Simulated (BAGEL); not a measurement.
**singlet CH3BF+ at 4 levels**

Wanted: a comparison of 4 runs (HF/6-31G*, B3LYP/aug-cc-pVDZ, PBE0/aug-cc-pVDZ, RI-MP2/aug-cc-pVDZ) of singlet CH3BF+. 

The calculation is run with BAGEL 1.2.2.

4 further runs of the same task are left out: 2 that didn't finish, 2 set aside as unsound or not needed.

### 1 The system as given

The species is CH3BF+ (6 atoms), meant as a singlet with charge +1. SMILES of the parent species: `C[B]F`. Geometry: relaxed at PBE0-D4/def2-TZVP. That shape belongs to the parent species and isn't relaxed for this state.

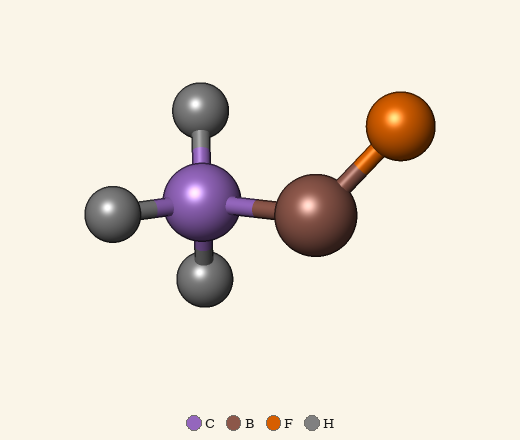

The structure, seen from a chosen angle (carbon purple, boron brown, fluorine orange, hydrogen grey).

### 2 A single-point energy at HF/6-31G(d) (density fitting with qzvpp-jkfit, spherical functions) (run 1)

The input, input.json:

```json
{ "bagel" : [

{
  "title" : "molecule",
  "basis" : "6-31gs.json",
  "df_basis" : "qzvpp-jkfit",
  "angstrom" : "true",
  "geometry" : [
    { "atom" : "C", "xyz" : [   -0.303700,    0.310500,   -0.173700 ] },
    { "atom" : "B", "xyz" : [    0.287400,   -1.067600,    0.235500 ] },
    { "atom" : "F", "xyz" : [    1.486600,   -1.228900,    0.739300 ] },
    { "atom" : "H", "xyz" : [   -1.223500,    0.495700,    0.389500 ] },
    { "atom" : "H", "xyz" : [    0.393200,    1.138600,   -0.009600 ] },
    { "atom" : "H", "xyz" : [   -0.597900,    0.287900,   -1.227200 ] }
  ]
},
{ "title" : "hf", "charge" : 1 },
{ "title" : "print", "file" : "orbitals.molden", "orbitals" : "true" }

]}
```

The basis set 6-31G* is read from a file made from the Basis Set Exchange's data (not shown).

The run is started by

```
$ BAGEL_NUM_THREADS=1 BAGEL input.json > input.out
```

The log of the run:

```text
* using 1 threads per process

  ===============================================================
  ===============================================================

  *** Geometry ***

  { "atom" : "C", "xyz" : [     -0.573910,      0.586760,     -0.328245 ] },
  { "atom" : "B", "xyz" : [      0.543107,     -2.017472,      0.445031 ] },
  { "atom" : "F", "xyz" : [      2.809267,     -2.322284,      1.397075 ] },
  { "atom" : "H", "xyz" : [     -2.312080,      0.936737,      0.736048 ] },
  { "atom" : "H", "xyz" : [      0.743040,      2.151642,     -0.018141 ] },
  { "atom" : "H", "xyz" : [     -1.129867,      0.544052,     -2.319072 ] },

  Number of auxiliary basis functions:      281

  Since a DF basis is specified, we compute 2- and 3-index integrals:
    o Being stored without compression. Storage requirement is 0.005 GB

  Number of basis functions:       48
  Number of electrons      :       23

    * METHOD: MOLECULE                             0.06

  *** RHF ***

  === Nuclear Repulsion ===
    57.5849339075

      * DIIS with orbital gradients will be used.

  === RHF iteration (6-31gs.json) ===
      0       -163.30325361          0.02774813           0.01
      1       -163.38679997          0.01904935           0.01
      2       -163.43347132          0.00235029           0.01
[... 10 lines of this table left out ...]
     13       -163.43470370          0.00000000           0.01
    * SCF iteration converged.

    * Permanent dipole moment:
           (    1.105107,     0.409228,     0.393369) a.u.

    * METHOD: HF                                   0.18

    * METHOD: PRINT                                0.01

  ===============================================================
```

It took 0.4 s on 1 thread of Arm Neoverse V1, shared host.

### 3 A single-point energy at B3LYP/aug-cc-pVDZ (density fitting with qzvpp-jkfit) (run 2)

The input, calc.json:

```json
{ "bagel" : [

{
  "title" : "molecule",
  "basis" : "aug-cc-pvdz.json",
  "df_basis" : "qzvpp-jkfit",
  "angstrom" : "true",
  "geometry" : [
    { "atom" : "C", "xyz" : [   -0.303700,    0.310500,   -0.173700 ] },
    { "atom" : "B", "xyz" : [    0.287400,   -1.067600,    0.235500 ] },
    { "atom" : "F", "xyz" : [    1.486600,   -1.228900,    0.739300 ] },
    { "atom" : "H", "xyz" : [   -1.223500,    0.495700,    0.389500 ] },
    { "atom" : "H", "xyz" : [    0.393200,    1.138600,   -0.009600 ] },
    { "atom" : "H", "xyz" : [   -0.597900,    0.287900,   -1.227200 ] }
  ]
},
{ "title" : "ks", "xc_func" : "b3lyp", "charge" : 1 },
{ "title" : "print", "file" : "orbitals.molden", "orbitals" : "true" }

]}
```

The basis set aug-cc-pVDZ is read from a file made from the Basis Set Exchange's data (not shown).

The run is started by

```
$ BAGEL_NUM_THREADS=1 BAGEL calc.json > calc.out
```

The log of the run:

```text
* using 1 threads per process

  ===============================================================
  ===============================================================

  *** Geometry ***

[... 19 lines left out ...]
    * Removing 9722 points whose weight is below 1.00e-10
[... 2 lines left out ...]
  === Nuclear Repulsion ===
    57.5849339075

       - DIIS with orbital gradients will be used.

  === KS iteration (b3lyp / aug-cc-pvdz.json) ===
      0       -147.94059603          0.08770931           0.23
      1       -128.25310460          0.14953013           0.22
      2       -128.00735566          0.20836187           0.22
[... 13 lines of this table left out ...]
     16       -164.29612407          0.00000001           0.22
    * SCF iteration converged.

    * Permanent dipole moment:
           (    0.981677,     0.193607,     0.370336) a.u.

    * METHOD: KS                                   4.21

    * METHOD: PRINT                                0.02

  ===============================================================
```

Wall time 4.5 s (1 thread of Arm Neoverse V1, shared host); peak memory 0.35 GiB.

Run 3 isn't shown in full; the table further down has it.

### 4 A single-point energy at RI-MP2/aug-cc-pVDZ (density fitting with qzvpp-jkfit) (run 4)

input.json, as its differences from that of step 2:

```diff
@@ -4,5 +4,5 @@
   "title" : "molecule",
-  "basis" : "6-31gs.json",
+  "basis" : "aug-cc-pvdz.json",
   "df_basis" : "qzvpp-jkfit",
-  "angstrom" : "true",
+  "angstrom" : true,
   "geometry" : [
@@ -17,3 +17,3 @@
 { "title" : "hf", "charge" : 1 },
-{ "title" : "print", "file" : "orbitals.molden", "orbitals" : "true" }
+{ "title" : "mp2", "charge" : 1, "ncore" : 3 }
```

The basis set aug-cc-pVDZ is read from a file made from the Basis Set Exchange's data (not shown).

The run is started by

```
$ BAGEL_NUM_THREADS=1 BAGEL input.json > input.out
```

The log of the run:

```text
* using 1 threads per process

  ===============================================================
  ===============================================================

  *** Geometry ***

[... 30 lines left out ...]
    * SCF iteration converged.
[... 1 line left out ...]
    * Permanent dipole moment:
[... 2 lines left out ...]
    * METHOD: HF                                   0.39

  *** RHF ***

  === Nuclear Repulsion ===
    57.5849339075

      * DIIS with orbital gradients will be used.

  === RHF iteration (aug-cc-pvdz.json) ===
      0       -163.44958355          0.00000000           0.02
    * SCF iteration converged.

    * Permanent dipole moment:
           (    1.123404,     0.346371,     0.408780) a.u.

  === DF-MP2 calculation ===

    * freezing 3 orbitals
    * 3-index integral transformation done
    * assembly done

      MP2 correlation energy:   -0.4151783981      0.02

      MP2 total energy:       -163.8647619526

    * METHOD: MP2                                  0.07

  ===============================================================
```

Run time: 0.7 s. Hardware: 1 thread of Arm Neoverse V1, shared host.

### 5 All runs side by side

```tsv
run	level	frozen core orbitals	energy (Eh)	HOMO energy (eV)	LUMO energy (eV)	HOMO–LUMO gap (eV)	wall time
1	HF/6-31G* (density fitting with qzvpp-jkfit, spherical functions)	–	-163.434704	-21.91	-6.96	14.94	0.4 s
2	B3LYP/aug-cc-pVDZ (density fitting with qzvpp-jkfit)	–	-164.296124	-17.84	-11.25	6.59	4.5 s
3	PBE0/aug-cc-pVDZ (density fitting with qzvpp-jkfit)	–	-164.108981	-18.08	-10.92	7.16	4.8 s
4	RI-MP2/aug-cc-pVDZ (density fitting with qzvpp-jkfit)	3	-163.864762	–	–	–	0.7 s
```

### 6 Results

| quantity | value |
| --- | --- |
| run 4: total energy | -163.86476 Eh |
| run 4: correlation energy (3 core orbitals frozen) | -415.2 mEh |

In words: Over runs 1, 2, 3 the HOMO–LUMO gap runs from 6.59 eV (B3LYP/aug-cc-pVDZ) to 14.94 eV (HF/6-31G*). The two ends differ in method and basis. Totals of different functionals can't be ranked against each other. All runs together took 10 s, the longest 4.8 s.
